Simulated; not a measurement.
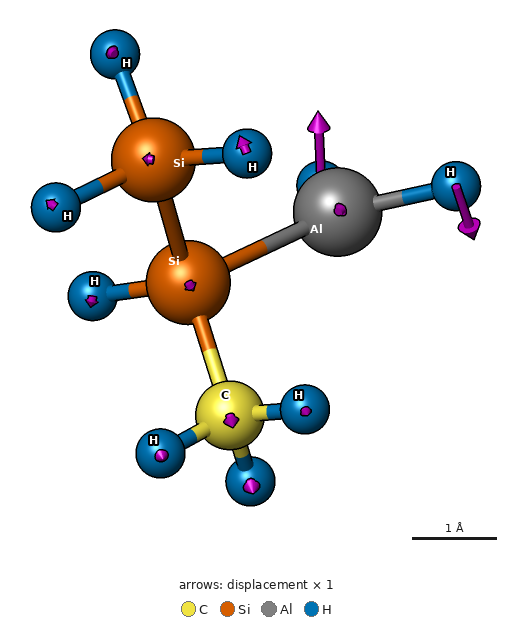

This is a relaxation of CH$_{9}$AlSi$_{2}$ (coarse preliminary run). The starting structure is drawn; purple arrows show the displacements, at their true length. The two geometries are superimposed by the best rigid fit.

A ball-and-stick model, seen from a free direction.

The start comes from a force field.

Computed with RKS PBE-D4/def2-SVP.

The input:
```yaml
crystal:
  periodic: [false, false, false]
  atoms:
    - {symbol: C, position_ang: [-1.134400, 1.289900, -0.415700]}
    - {symbol: Si, position_ang: [-0.237100, 0.067800, 0.563000]}
    - {symbol: Al, position_ang: [1.984400, 0.751400, 0.740400]}
    - {symbol: Si, position_ang: [-0.241500, -1.890300, -0.482600]}
    - {symbol: H, position_ang: [-0.730600, 1.419600, -1.454900]}
    - {symbol: H, position_ang: [-1.140400, 2.332000, 0.086400]}
    - {symbol: H, position_ang: [-2.213100, 1.014000, -0.517800]}
    - {symbol: H, position_ang: [-0.790500, -0.037000, 1.895600]}
    - {symbol: H, position_ang: [2.660800, 1.015200, 2.238300]}
    - {symbol: H, position_ang: [2.900500, 0.957200, -0.537800]}
    - {symbol: H, position_ang: [0.425800, -2.895600, 0.321100]}
    - {symbol: H, position_ang: [-1.697800, -2.318700, -0.590200]}
    - {symbol: H, position_ang: [0.234300, -1.740100, -1.830800]}
basis:
  gaussian: {orbitals: def2-SVP}
hamiltonian: {xc: pbe, dispersion: d4}
relax: {f_tol: 0.03, max_steps: 200}
```

Launched with:
```bash
dft run in.yaml --threads 4 --pin off --events-out ev --progress --plain --max-ram 10444MiB
```

> Which element moves most?

Hydrogen: up to 1.00 Å, against 0.19 Å for carbon.

> What happened in the run?

The largest move after the best rigid fit is that of H9, 1.00 Å. By element the largest moves are H 1.00 Å, C 0.19 Å, Al 0.17 Å, Si 0.15 Å. Among the contacts that change: Si2–Si4 2.220 → 2.362 Å, Si2–Al3 2.331 → 2.455 Å, C1–Si2 1.805 → 1.910 Å, Si4–H13 1.438 → 1.509 Å. Bond angles that change, for instance: H11–Si4–H13 116.1° → 107.7°, C1–Si2–Al3 108.5° → 114.9°, Si4–Si2–H8 111.7° → 105.3°. Among other motions, groups turn about Si2–Al3 by about 40°. The energy falls by 55.5 kJ/mol in 12 geometry steps. The largest force component goes from 2.6 to 0.027 eV/Å. The forces were under the threshold at step 7 (counted from 0), but the run went on from there.

Timing: the run behind this (13 atoms in its input) took 16 s of wall time on 4 threads of Arm Neoverse V1. The host was shared with other jobs. The program was a development build.
